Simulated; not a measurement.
# Molecular dynamics, with input and output: SiH3SF3 (part 1 of 3)

SiH3SF3, computed with RKS BHLYP-D4/def2-SVPD.

It belongs to a series of runs on one base structure; here: dynamics from the highest image of the converged band.

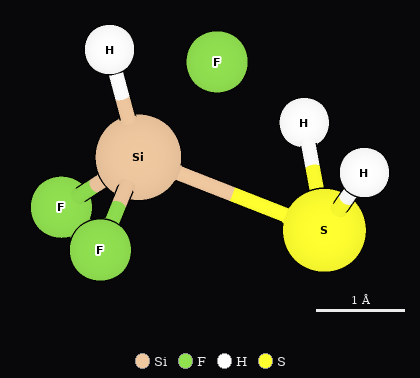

The starting structure (ball-and-stick view, seen at a tilt). Bond lengths as drawn: F–Si 1.61 to 1.64 Å, H–S 1.34 to 1.54 Å, H–Si 1.46 Å and S–Si 2.30 Å.

The input
```yaml
crystal:
  periodic: [false, false, false]
  atoms:
    - { symbol: Si, position_ang: [-0.482078, 0.119616, -0.554787] }
    - { symbol: F, position_ang: [1.281786, -0.565859, -0.76695] }
    - { symbol: F, position_ang: [-1.021558, -1.187548, -1.315384] }
    - { symbol: F, position_ang: [-1.909455, 0.706304, -0.013853] }
    - { symbol: H, position_ang: [-0.008047, 1.29997, -1.26651] }
    - { symbol: H, position_ang: [1.289772, -0.69936, 0.469364] }
    - { symbol: S, position_ang: [0.225742, -0.456629, 1.557361] }
    - { symbol: H, position_ang: [0.623738, 0.783506, 1.890857] }
basis:
  gaussian: { orbitals: def2-SVPD }
hamiltonian:
  xc: { name: BHLYP }
  dispersion: d4
md:
  timestep: 0.5
  n_steps: 200
  ensemble: nve
  temperature: 100.0
  initial_velocities: maxwell_boltzmann
  seed: 7038
```

Run on 4 threads of Arm Neoverse N1, 16 GiB of memory available, shared host.

Launched with:
```bash
dft run input.yaml --threads 4 --pin off --max-ram 5120MiB --backend cpu --events-out ev --progress --plain --runs-dir out
```

What the program printed
```
Engine: dft, aarch64-unknown-linux-gnu
Functional definition: BHLYP
  parameter a = 0.5
  exchange = (1 - a)*b88_x + a*exact_x
  correlation = lyp_c
1423 factors; integrals over basis functions are off by at most 2.6e-4 eV
mean field evaluation 1: about -26897.2072 eV, gradient 4.9e1 eV
mean field evaluation 2: about -26895.7627 eV, gradient 6.0e1 eV
mean field evaluation 4: about -26901.0700 eV, gradient 1.9e0 eV
mean field evaluation 8: about -26901.0887 eV, gradient 7.5e-2 eV
mean field evaluation 16: about -26901.0887 eV, gradient 2.3e-5 eV
mean field -26901.08871334 eV, -988.5967760023 hartree, gradient 2.3e-5 eV, S^2 0.000000; 0 other end points of the search recorded, 0 dependent functions left out
the calculation of the forces begins
reference -26901.08890554 eV, -988.5967830655 hartree; 30, 30 occupied and 114, 114 virtual orbitals, 1423 factors
md step     0: t =     0.00 fs  T =   100.0 K  F+E_penalty+E_count = -26901.30502270 eV  E_kin = 0.077556 eV  conserved = -26901.22746670 eV  (27 SCF iters)
these checks for a lower state are left out or cut short: starts, cluster_reference, orbital_swaps, neighbouring_geometries, increment
1423 factors; integrals over basis functions are off by at most 2.5e-4 eV
mean field -26901.08796786 eV, -988.5967486065 hartree, gradient 1.4e-5 eV, S^2 0.000000; 0 other end points of the search recorded, 0 dependent functions left out
the calculation of the forces begins
reference -26901.08816010 eV, -988.5967556712 hartree; 30, 30 occupied and 114, 114 virtual orbitals, 1423 factors
md step     1: t =     0.50 fs  T =    99.1 K  F+E_penalty+E_count = -26901.30430570 eV  E_kin = 0.076845 eV  conserved = -26901.22746050 eV  (32 SCF iters)
[... from here on the SCF iterations and repeated set-up lines of each step are left out, up to the last step ...]
md step     2: t =     1.00 fs  T =    96.8 K  F+E_penalty+E_count = -26901.30252321 eV  E_kin = 0.075078 eV  conserved = -26901.22744568 eV  (32 SCF iters)
md step     3: t =     1.50 fs  T =    93.5 K  F+E_penalty+E_count = -26901.29991385 eV  E_kin = 0.072490 eV  conserved = -26901.22742434 eV  (32 SCF iters)
md step     4: t =     2.00 fs  T =    89.5 K  F+E_penalty+E_count = -26901.29681530 eV  E_kin = 0.069415 eV  conserved = -26901.22740050 eV  (32 SCF iters)
md step     5: t =     2.50 fs  T =    85.4 K  F+E_penalty+E_count = -26901.29360651 eV  E_kin = 0.066229 eV  conserved = -26901.22737789 eV  (32 SCF iters)
md step     6: t =     3.00 fs  T =    81.6 K  F+E_penalty+E_count = -26901.29065147 eV  E_kin = 0.063293 eV  conserved = -26901.22735889 eV  (32 SCF iters)
md step     7: t =     3.50 fs  T =    78.5 K  F+E_penalty+E_count = -26901.28825412 eV  E_kin = 0.060908 eV  conserved = -26901.22734585 eV  (32 SCF iters)
md step     8: t =     4.00 fs  T =    76.4 K  F+E_penalty+E_count = -26901.28662507 eV  E_kin = 0.059285 eV  conserved = -26901.22733991 eV  (32 SCF iters)
md step     9: t =     4.50 fs  T =    75.5 K  F+E_penalty+E_count = -26901.28586597 eV  E_kin = 0.058526 eV  conserved = -26901.22734022 eV  (32 SCF iters)
md step    10: t =     5.00 fs  T =    75.6 K  F+E_penalty+E_count = -26901.28597514 eV  E_kin = 0.058629 eV  conserved = -26901.22734588 eV  (31 SCF iters)
md step    11: t =     5.50 fs  T =    76.7 K  F+E_penalty+E_count = -26901.28686763 eV  E_kin = 0.059513 eV  conserved = -26901.22735460 eV  (31 SCF iters)
md step    12: t =     6.00 fs  T =    78.7 K  F+E_penalty+E_count = -26901.28841204 eV  E_kin = 0.061049 eV  conserved = -26901.22736318 eV  (31 SCF iters)
md step    13: t =     6.50 fs  T =    81.4 K  F+E_penalty+E_count = -26901.29047862 eV  E_kin = 0.063110 eV  conserved = -26901.22736906 eV  (31 SCF iters)
md step    14: t =     7.00 fs  T =    84.6 K  F+E_penalty+E_count = -26901.29298773 eV  E_kin = 0.065618 eV  conserved = -26901.22736939 eV  (31 SCF iters)
md step    15: t =     7.50 fs  T =    88.4 K  F+E_penalty+E_count = -26901.29595405 eV  E_kin = 0.068592 eV  conserved = -26901.22736241 eV  (31 SCF iters)
md step    16: t =     8.00 fs  T =    93.0 K  F+E_penalty+E_count = -26901.29951309 eV  E_kin = 0.072165 eV  conserved = -26901.22734810 eV  (31 SCF iters)
md step    17: t =     8.50 fs  T =    98.8 K  F+E_penalty+E_count = -26901.30392136 eV  E_kin = 0.076593 eV  conserved = -26901.22732842 eV  (28 SCF iters)
md step    18: t =     9.00 fs  T =   106.0 K  F+E_penalty+E_count = -26901.30952574 eV  E_kin = 0.082218 eV  conserved = -26901.22730729 eV  (31 SCF iters)
md step    19: t =     9.50 fs  T =   115.3 K  F+E_penalty+E_count = -26901.31670446 eV  E_kin = 0.089415 eV  conserved = -26901.22728943 eV  (31 SCF iters)
md step    20: t =    10.00 fs  T =   127.0 K  F+E_penalty+E_count = -26901.32579256 eV  E_kin = 0.098513 eV  conserved = -26901.22727909 eV  (31 SCF iters)
md step    21: t =    10.50 fs  T =   141.5 K  F+E_penalty+E_count = -26901.33701264 eV  E_kin = 0.109733 eV  conserved = -26901.22727919 eV  (31 SCF iters)
md step    22: t =    11.00 fs  T =   158.8 K  F+E_penalty+E_count = -26901.35043047 eV  E_kin = 0.123141 eV  conserved = -26901.22728967 eV  (31 SCF iters)
md step    23: t =    11.50 fs  T =   178.8 K  F+E_penalty+E_count = -26901.36595379 eV  E_kin = 0.138647 eV  conserved = -26901.22730721 eV  (31 SCF iters)
md step    24: t =    12.00 fs  T =   201.2 K  F+E_penalty+E_count = -26901.38337717 eV  E_kin = 0.156050 eV  conserved = -26901.22732703 eV  (31 SCF iters)
md step    25: t =    12.50 fs  T =   225.8 K  F+E_penalty+E_count = -26901.40245578 eV  E_kin = 0.175112 eV  conserved = -26901.22734361 eV  (31 SCF iters)
md step    26: t =    13.00 fs  T =   252.2 K  F+E_penalty+E_count = -26901.42298438 eV  E_kin = 0.195631 eV  conserved = -26901.22735349 eV  (31 SCF iters)
md step    27: t =    13.50 fs  T =   280.4 K  F+E_penalty+E_count = -26901.44484678 eV  E_kin = 0.217490 eV  conserved = -26901.22735684 eV  (31 SCF iters)
md step    28: t =    14.00 fs  T =   310.3 K  F+E_penalty+E_count = -26901.46801383 eV  E_kin = 0.240656 eV  conserved = -26901.22735734 eV  (31 SCF iters)
md step    29: t =    14.50 fs  T =   341.9 K  F+E_penalty+E_count = -26901.49248947 eV  E_kin = 0.265128 eV  conserved = -26901.22736134 eV  (31 SCF iters)
md step    30: t =    15.00 fs  T =   375.0 K  F+E_penalty+E_count = -26901.51822441 eV  E_kin = 0.290851 eV  conserved = -26901.22737387 eV  (31 SCF iters)
md step    31: t =    15.50 fs  T =   409.6 K  F+E_penalty+E_count = -26901.54504123 eV  E_kin = 0.317643 eV  conserved = -26901.22739818 eV  (31 SCF iters)
md step    32: t =    16.00 fs  T =   445.1 K  F+E_penalty+E_count = -26901.57259910 eV  E_kin = 0.345167 eV  conserved = -26901.22743234 eV  (31 SCF iters)
md step    33: t =    16.50 fs  T =   480.9 K  F+E_penalty+E_count = -26901.60042296 eV  E_kin = 0.372952 eV  conserved = -26901.22747143 eV  (31 SCF iters)
md step    34: t =    17.00 fs  T =   516.4 K  F+E_penalty+E_count = -26901.62798205 eV  E_kin = 0.400473 eV  conserved = -26901.22750878 eV  (31 SCF iters, 3 dispersion substeps)
md step    35: t =    17.50 fs  T =   550.9 K  F+E_penalty+E_count = -26901.65479044 eV  E_kin = 0.427252 eV  conserved = -26901.22753872 eV  (31 SCF iters, 3 dispersion substeps)
md step    36: t =    18.00 fs  T =   584.0 K  F+E_penalty+E_count = -26901.68049020 eV  E_kin = 0.452931 eV  conserved = -26901.22755884 eV  (28 SCF iters, 3 dispersion substeps)
md step    37: t =    18.50 fs  T =   615.4 K  F+E_penalty+E_count = -26901.70488790 eV  E_kin = 0.477318 eV  conserved = -26901.22756977 eV  (31 SCF iters, 3 dispersion substeps)
md step    38: t =    19.00 fs  T =   645.2 K  F+E_penalty+E_count = -26901.72793919 eV  E_kin = 0.500364 eV  conserved = -26901.22757474 eV  (31 SCF iters, 3 dispersion substeps)
md step    39: t =    19.50 fs  T =   673.2 K  F+E_penalty+E_count = -26901.74969373 eV  E_kin = 0.522116 eV  conserved = -26901.22757793 eV  (31 SCF iters, 3 dispersion substeps)
md step    40: t =    20.00 fs  T =   699.7 K  F+E_penalty+E_count = -26901.77022467 eV  E_kin = 0.542642 eV  conserved = -26901.22758291 eV  (31 SCF iters, 3 dispersion substeps)
md step    41: t =    20.50 fs  T =   724.6 K  F+E_penalty+E_count = -26901.78956460 eV  E_kin = 0.561973 eV  conserved = -26901.22759209 eV  (31 SCF iters, 3 dispersion substeps)
md step    42: t =    21.00 fs  T =   747.9 K  F+E_penalty+E_count = -26901.80766225 eV  E_kin = 0.580056 eV  conserved = -26901.22760609 eV  (31 SCF iters, 3 dispersion substeps)
md step    43: t =    21.50 fs  T =   769.4 K  F+E_penalty+E_count = -26901.82436725 eV  E_kin = 0.596743 eV  conserved = -26901.22762385 eV  (31 SCF iters, 3 dispersion substeps)
md step    44: t =    22.00 fs  T =   788.8 K  F+E_penalty+E_count = -26901.83944179 eV  E_kin = 0.611799 eV  conserved = -26901.22764324 eV  (31 SCF iters, 3 dispersion substeps)
md step    45: t =    22.50 fs  T =   805.8 K  F+E_penalty+E_count = -26901.85259099 eV  E_kin = 0.624929 eV  conserved = -26901.22766171 eV  (31 SCF iters, 3 dispersion substeps)
md step    46: t =    23.00 fs  T =   819.8 K  F+E_penalty+E_count = -26901.86350298 eV  E_kin = 0.635826 eV  conserved = -26901.22767677 eV  (31 SCF iters, 3 dispersion substeps)
md step    47: t =    23.50 fs  T =   830.6 K  F+E_penalty+E_count = -26901.87189170 eV  E_kin = 0.644205 eV  conserved = -26901.22768625 eV  (31 SCF iters, 3 dispersion substeps)
md step    48: t =    24.00 fs  T =   837.9 K  F+E_penalty+E_count = -26901.87753774 eV  E_kin = 0.649850 eV  conserved = -26901.22768820 eV  (30 SCF iters, 3 dispersion substeps)
md step    49: t =    24.50 fs  T =   841.5 K  F+E_penalty+E_count = -26901.88032574 eV  E_kin = 0.652644 eV  conserved = -26901.22768129 eV  (31 SCF iters, 3 dispersion substeps)
md step    50: t =    25.00 fs  T =   841.5 K  F+E_penalty+E_count = -26901.88027320 eV  E_kin = 0.652608 eV  conserved = -26901.22766525 eV  (31 SCF iters, 3 dispersion substeps)
md step    51: t =    25.50 fs  T =   838.0 K  F+E_penalty+E_count = -26901.87754196 eV  E_kin = 0.649900 eV  conserved = -26901.22764183 eV  (31 SCF iters, 3 dispersion substeps)
md step    52: t =    26.00 fs  T =   831.4 K  F+E_penalty+E_count = -26901.87242167 eV  E_kin = 0.644808 eV  conserved = -26901.22761410 eV  (31 SCF iters, 3 dispersion substeps)
md step    53: t =    26.50 fs  T =   822.2 K  F+E_penalty+E_count = -26901.86528769 eV  E_kin = 0.637702 eV  conserved = -26901.22758601 eV  (31 SCF iters, 3 dispersion substeps)
md step    54: t =    27.00 fs  T =   811.0 K  F+E_penalty+E_count = -26901.85654348 eV  E_kin = 0.628982 eV  conserved = -26901.22756116 eV  (31 SCF iters, 3 dispersion substeps)
md step    55: t =    27.50 fs  T =   798.2 K  F+E_penalty+E_count = -26901.84656823 eV  E_kin = 0.619027 eV  conserved = -26901.22754110 eV  (27 SCF iters, 3 dispersion substeps)
md step    56: t =    28.00 fs  T =   784.2 K  F+E_penalty+E_count = -26901.83569254 eV  E_kin = 0.608168 eV  conserved = -26901.22752448 eV  (31 SCF iters, 3 dispersion substeps)
md step    57: t =    28.50 fs  T =   769.4 K  F+E_penalty+E_count = -26901.82421576 eV  E_kin = 0.596708 eV  conserved = -26901.22750795 eV  (31 SCF iters, 3 dispersion substeps)
md step    58: t =    29.00 fs  T =   754.3 K  F+E_penalty+E_count = -26901.81245592 eV  E_kin = 0.584970 eV  conserved = -26901.22748613 eV  (31 SCF iters, 3 dispersion substeps)
md step    59: t =    29.50 fs  T =   739.3 K  F+E_penalty+E_count = -26901.80081474 eV  E_kin = 0.573359 eV  conserved = -26901.22745604 eV  (31 SCF iters, 3 dispersion substeps)
md step    60: t =    30.00 fs  T =   725.2 K  F+E_penalty+E_count = -26901.78982021 eV  E_kin = 0.562403 eV  conserved = -26901.22741719 eV  (31 SCF iters, 3 dispersion substeps)
md step    61: t =    30.50 fs  T =   712.7 K  F+E_penalty+E_count = -26901.78012960 eV  E_kin = 0.552757 eV  conserved = -26901.22737264 eV  (31 SCF iters, 3 dispersion substeps)
md step    62: t =    31.00 fs  T =   702.9 K  F+E_penalty+E_count = -26901.77248323 eV  E_kin = 0.545156 eV  conserved = -26901.22732745 eV  (31 SCF iters, 3 dispersion substeps)
md step    63: t =    31.50 fs  T =   696.7 K  F+E_penalty+E_count = -26901.76762163 eV  E_kin = 0.540333 eV  conserved = -26901.22728815 eV  (31 SCF iters, 3 dispersion substeps)
md step    64: t =    32.00 fs  T =   694.9 K  F+E_penalty+E_count = -26901.76618345 eV  E_kin = 0.538923 eV  conserved = -26901.22726066 eV  (31 SCF iters, 3 dispersion substeps)
md step    65: t =    32.50 fs  T =   698.0 K  F+E_penalty+E_count = -26901.76861026 eV  E_kin = 0.541361 eV  conserved = -26901.22724965 eV  (31 SCF iters, 3 dispersion substeps)
md step    66: t =    33.00 fs  T =   706.4 K  F+E_penalty+E_count = -26901.77507635 eV  E_kin = 0.547819 eV  conserved = -26901.22725705 eV  (31 SCF iters, 3 dispersion substeps)
md step    67: t =    33.50 fs  T =   719.7 K  F+E_penalty+E_count = -26901.78546033 eV  E_kin = 0.558179 eV  conserved = -26901.22728176 eV  (31 SCF iters, 3 dispersion substeps)
md step    68: t =    34.00 fs  T =   737.6 K  F+E_penalty+E_count = -26901.79936461 eV  E_kin = 0.572045 eV  conserved = -26901.22731936 eV  (31 SCF iters, 3 dispersion substeps)
md step    69: t =    34.50 fs  T =   759.2 K  F+E_penalty+E_count = -26901.81618426 eV  E_kin = 0.588820 eV  conserved = -26901.22736389 eV  (31 SCF iters, 3 dispersion substeps)
md step    70: t =    35.00 fs  T =   783.7 K  F+E_penalty+E_count = -26901.83521139 eV  E_kin = 0.607805 eV  conserved = -26901.22740688 eV  (31 SCF iters, 3 dispersion substeps)
md step    71: t =    35.50 fs  T =   810.2 K  F+E_penalty+E_count = -26901.85576479 eV  E_kin = 0.628324 eV  conserved = -26901.22744076 eV  (31 SCF iters, 3 dispersion substeps)
md step    72: t =    36.00 fs  T =   837.9 K  F+E_penalty+E_count = -26901.87731220 eV  E_kin = 0.649852 eV  conserved = -26901.22746029 eV  (32 SCF iters, 3 dispersion substeps)
md step    73: t =    36.50 fs  T =   866.6 K  F+E_penalty+E_count = -26901.89955542 eV  E_kin = 0.672093 eV  conserved = -26901.22746286 eV  (28 SCF iters, 3 dispersion substeps)
md step    74: t =    37.00 fs  T =   896.1 K  F+E_penalty+E_count = -26901.92245418 eV  E_kin = 0.695001 eV  conserved = -26901.22745275 eV  (31 SCF iters, 3 dispersion substeps)
md step    75: t =    37.50 fs  T =   926.7 K  F+E_penalty+E_count = -26901.94616200 eV  E_kin = 0.718723 eV  conserved = -26901.22743909 eV  (31 SCF iters, 3 dispersion substeps)
md step    76: t =    38.00 fs  T =   958.6 K  F+E_penalty+E_count = -26901.97088512 eV  E_kin = 0.743452 eV  conserved = -26901.22743336 eV  (31 SCF iters, 3 dispersion substeps)
md step    77: t =    38.50 fs  T =   991.9 K  F+E_penalty+E_count = -26901.99669919 eV  E_kin = 0.769252 eV  conserved = -26901.22744689 eV  (31 SCF iters, 3 dispersion substeps)
md step    78: t =    39.00 fs  T =  1026.2 K  F+E_penalty+E_count = -26902.02337740 eV  E_kin = 0.795892 eV  conserved = -26901.22748588 eV  (31 SCF iters, 3 dispersion substeps)
md step    79: t =    39.50 fs  T =  1060.8 K  F+E_penalty+E_count = -26902.05029615 eV  E_kin = 0.822747 eV  conserved = -26901.22754923 eV  (31 SCF iters, 3 dispersion substeps)
md step    80: t =    40.00 fs  T =  1094.5 K  F+E_penalty+E_count = -26902.07645751 eV  E_kin = 0.848830 eV  conserved = -26901.22762762 eV  (31 SCF iters, 3 dispersion substeps)
md step    81: t =    40.50 fs  T =  1125.5 K  F+E_penalty+E_count = -26902.10063334 eV  E_kin = 0.872927 eV  conserved = -26901.22770650 eV  (31 SCF iters, 3 dispersion substeps)
md step    82: t =    41.00 fs  T =  1152.5 K  F+E_penalty+E_count = -26902.12158908 eV  E_kin = 0.893819 eV  conserved = -26901.22777057 eV  (31 SCF iters, 3 dispersion substeps)
md step    83: t =    41.50 fs  T =  1174.0 K  F+E_penalty+E_count = -26902.13832130 eV  E_kin = 0.910513 eV  conserved = -26901.22780844 eV  (31 SCF iters, 3 dispersion substeps)
md step    84: t =    42.00 fs  T =  1189.4 K  F+E_penalty+E_count = -26902.15024183 eV  E_kin = 0.922427 eV  conserved = -26901.22781477 eV  (31 SCF iters, 3 dispersion substeps)
md step    85: t =    42.50 fs  T =  1198.5 K  F+E_penalty+E_count = -26902.15726625 eV  E_kin = 0.929476 eV  conserved = -26901.22779007 eV  (31 SCF iters, 3 dispersion substeps)
md step    86: t =    43.00 fs  T =  1201.8 K  F+E_penalty+E_count = -26902.15979907 eV  E_kin = 0.932058 eV  conserved = -26901.22774073 eV  (31 SCF iters, 3 dispersion substeps)
md step    87: t =    43.50 fs  T =  1200.4 K  F+E_penalty+E_count = -26902.15863067 eV  E_kin = 0.930953 eV  conserved = -26901.22767733 eV  (31 SCF iters, 3 dispersion substeps)
md step    88: t =    44.00 fs  T =  1195.5 K  F+E_penalty+E_count = -26902.15477855 eV  E_kin = 0.927168 eV  conserved = -26901.22761027 eV  (31 SCF iters, 3 dispersion substeps)
md step    89: t =    44.50 fs  T =  1188.5 K  F+E_penalty+E_count = -26902.14931542 eV  E_kin = 0.921766 eV  conserved = -26901.22754942 eV  (31 SCF iters, 3 dispersion substeps)
md step    90: t =    45.00 fs  T =  1180.7 K  F+E_penalty+E_count = -26902.14321046 eV  E_kin = 0.915708 eV  conserved = -26901.22750218 eV  (31 SCF iters, 3 dispersion substeps)
md step    91: t =    45.50 fs  T =  1173.0 K  F+E_penalty+E_count = -26902.13720902 eV  E_kin = 0.909736 eV  conserved = -26901.22747270 eV  (31 SCF iters, 3 dispersion substeps)
md step    92: t =    46.00 fs  T =  1166.0 K  F+E_penalty+E_count = -26902.13176362 eV  E_kin = 0.904302 eV  conserved = -26901.22746172 eV  (28 SCF iters, 3 dispersion substeps)
md step    93: t =    46.50 fs  T =  1159.9 K  F+E_penalty+E_count = -26902.12702180 eV  E_kin = 0.899555 eV  conserved = -26901.22746654 eV  (31 SCF iters, 3 dispersion substeps)
md step    94: t =    47.00 fs  T =  1154.5 K  F+E_penalty+E_count = -26902.12286992 eV  E_kin = 0.895388 eV  conserved = -26901.22748168 eV  (31 SCF iters, 3 dispersion substeps)
md step    95: t =    47.50 fs  T =  1149.5 K  F+E_penalty+E_count = -26902.11902364 eV  E_kin = 0.891524 eV  conserved = -26901.22749949 eV  (31 SCF iters, 3 dispersion substeps)
md step    96: t =    48.00 fs  T =  1144.5 K  F+E_penalty+E_count = -26902.11515047 eV  E_kin = 0.887639 eV  conserved = -26901.22751196 eV  (31 SCF iters, 3 dispersion substeps)
md step    97: t =    48.50 fs  T =  1139.2 K  F+E_penalty+E_count = -26902.11099885 eV  E_kin = 0.883486 eV  conserved = -26901.22751260 eV  (31 SCF iters, 3 dispersion substeps)
md step    98: t =    49.00 fs  T =  1133.4 K  F+E_penalty+E_count = -26902.10650430 eV  E_kin = 0.879007 eV  conserved = -26901.22749759 eV  (31 SCF iters, 3 dispersion substeps)
md step    99: t =    49.50 fs  T =  1127.4 K  F+E_penalty+E_count = -26902.10184604 eV  E_kin = 0.874378 eV  conserved = -26901.22746848 eV  (31 SCF iters, 3 dispersion substeps)
md step   100: t =    50.00 fs  T =  1121.8 K  F+E_penalty+E_count = -26902.09743035 eV  E_kin = 0.870000 eV  conserved = -26901.22743073 eV  (31 SCF iters, 3 dispersion substeps)
md step   101: t =    50.50 fs  T =  1117.1 K  F+E_penalty+E_count = -26902.09380575 eV  E_kin = 0.866412 eV  conserved = -26901.22739360 eV  (31 SCF iters, 3 dispersion substeps)
md step   102: t =    51.00 fs  T =  1114.2 K  F+E_penalty+E_count = -26902.09152657 eV  E_kin = 0.864161 eV  conserved = -26901.22736601 eV  (31 SCF iters, 3 dispersion substeps)
md step   103: t =    51.50 fs  T =  1113.6 K  F+E_penalty+E_count = -26902.09101029 eV  E_kin = 0.863655 eV  conserved = -26901.22735529 eV  (31 SCF iters, 3 dispersion substeps)
md step   104: t =    52.00 fs  T =  1115.4 K  F+E_penalty+E_count = -26902.09242581 eV  E_kin = 0.865062 eV  conserved = -26901.22736425 eV  (31 SCF iters, 3 dispersion substeps)
md step   105: t =    52.50 fs  T =  1119.5 K  F+E_penalty+E_count = -26902.09564802 eV  E_kin = 0.868257 eV  conserved = -26901.22739107 eV  (31 SCF iters, 3 dispersion substeps)
md step   106: t =    53.00 fs  T =  1125.5 K  F+E_penalty+E_count = -26902.10028599 eV  E_kin = 0.872856 eV  conserved = -26901.22742970 eV  (31 SCF iters, 3 dispersion substeps)
```

The BHLYP-D4/def2-SVPD dynamics run behind this (8 atoms in its input) took 13 min of wall time on 4 threads of Arm Neoverse N1. The machine was shared, so the time is rough. The program was a development build.
